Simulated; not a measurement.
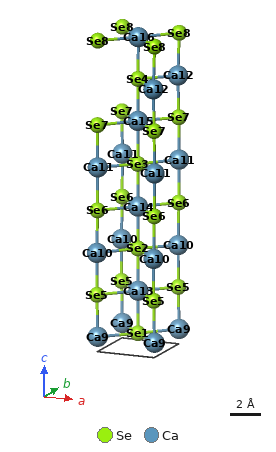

Starting structure of a slab of composition Se₈Ca₈. The picture is a ball-and-stick view of the cell of the calculation, outlined in the plane, without the vacuum, seen slightly off an axis.

The calculation used an electronic-structure code, DFT, PBEsol, PAW, plane waves.

Input file:
```yaml
crystal:
  lattice:
    - [2.934269, 2.934269, 0.000000]
    - [-2.934269, 2.934269, 0.000000]
    - [0.000000, 0.000000, 33.539883]
  atoms:
    - { symbol: Se, position: [0.497422, 0.503375, 0.194188] }
    - { symbol: Se, position: [0.498440, 0.498926, 0.369293] }
    - { symbol: Se, position: [0.496595, 0.495762, 0.543703] }
    - { symbol: Se, position: [0.501966, 0.491823, 0.719175] }
    - { symbol: Se, position: [0.993220, 0.998377, 0.281725] }
    - { symbol: Se, position: [0.003769, 0.996852, 0.456021] }
    - { symbol: Se, position: [0.999683, 0.001215, 0.631749] }
    - { symbol: Se, position: [0.005095, 0.006339, 0.805935] }
    - { symbol: Ca, position: [0.006784, 0.999370, 0.195212] }
    - { symbol: Ca, position: [0.993233, 0.994728, 0.368172] }
    - { symbol: Ca, position: [0.002733, 0.008828, 0.544275] }
    - { symbol: Ca, position: [0.988738, 0.993493, 0.717983] }
    - { symbol: Ca, position: [0.502790, 0.503137, 0.281931] }
    - { symbol: Ca, position: [0.497569, 0.503829, 0.455474] }
    - { symbol: Ca, position: [0.498891, 0.497996, 0.632402] }
    - { symbol: Ca, position: [0.507976, 0.495505, 0.805301] }
kpoints:
  mp_grid: { grid: [6, 6, 1] }
hamiltonian:
  xc: pbesol
scf:
  occupations: { method: fermi_dirac, width: 0.01 }
relax:
  f_tol: 0.03
  max_steps: 80
  escape_saddle: false
  adjacent_minimum: "off"
output:
  forces: true
  eigenvalues: true
  populations: true
```

Launched with:
```bash
dft run in.yaml --threads 4 --pin off --max-ram 42750MiB --runs-dir r --events-out ev --progress --plain --backend cuda --devices 0, --max-vram 37GiB
```

**Predict the outcome.**

Ca12 moves most relative to the layer's centre: 0.075 Å at 44° to the normal (+c side). By element the largest moves are Ca 0.075 Å, Se 0.070 Å. The cell doesn't change. Among the contacts that change: Se7–Ca12 2.893 → 2.954 Å, Se3–Ca11 2.991 → 2.935 Å, Se3–Ca11 (another image) 2.878 → 2.934 Å, Se3–Ca15 2.975 → 2.930 Å. Bond angles that change, for instance: Se8–Ca16–Se8 178.8° → 174.7°, Ca16–Se8–Ca16 178.8° → 174.7°, Ca12–Se8–Ca16 91.2° → 87.4°. Over 2 accepted moves (3 points after the start) the energy falls by 71.1 meV per cell of the calculation. The largest force component goes from 0.26 to 0.02 eV/Å. The line search rejected the trial step at point 1 of the run. The run took 11 s on 1 × NVIDIA H100 80GB HBM3 with 4 threads of AMD EPYC 7R13 Processor, peak memory 1.5 GiB.

History of the run:

```json
{"step": "0", "E − E(0), meV/atom": "0.00", "largest force component, eV/Å": "0.2639", "note": ""}
{"step": "1", "E − E(0), meV/atom": "1.56", "largest force component, eV/Å": "0.3578", "note": "rejected"}
{"step": "2", "E − E(0), meV/atom": "-4.41", "largest force component, eV/Å": "0.0529", "note": ""}
{"step": "3", "E − E(0), meV/atom": "-4.44", "largest force component, eV/Å": "0.0201", "note": ""}
```

The structure at the end:

```xyz
16
Lattice="2.9343 2.9343 0.0000 -2.9343 2.9343 0.0000 0.0000 0.0000 33.5399" Properties=species:S:1:pos:R:3 pbc="T T T"
Se   -0.0010    2.9318    6.4600
Se    0.0001    2.9314   12.3697
Se    0.0012    2.9314   18.2386
Se    0.0030    2.9308   24.0912
Se   -0.0008    5.8659    9.4596
Se    0.0008    5.8658   15.3120
Se    0.0022    5.8656   21.1815
Se    0.0031    5.8649   27.0904
Ca   -0.0011    5.8662    6.5962
Ca   -0.0001    5.8660   12.3817
Ca    0.0008    5.8659   18.2458
Ca    0.0029    5.8651   24.1353
Ca   -0.0008    2.9319    9.4145
Ca    0.0004    2.9319   15.3044
Ca    0.0019    2.9316   21.1686
Ca    0.0029    2.9306   26.9548
```

After the run, drawn alike:

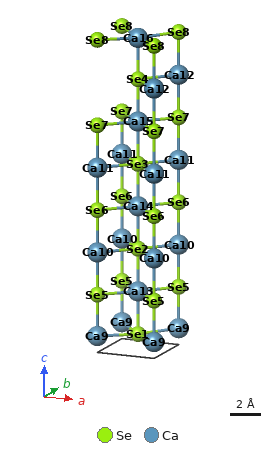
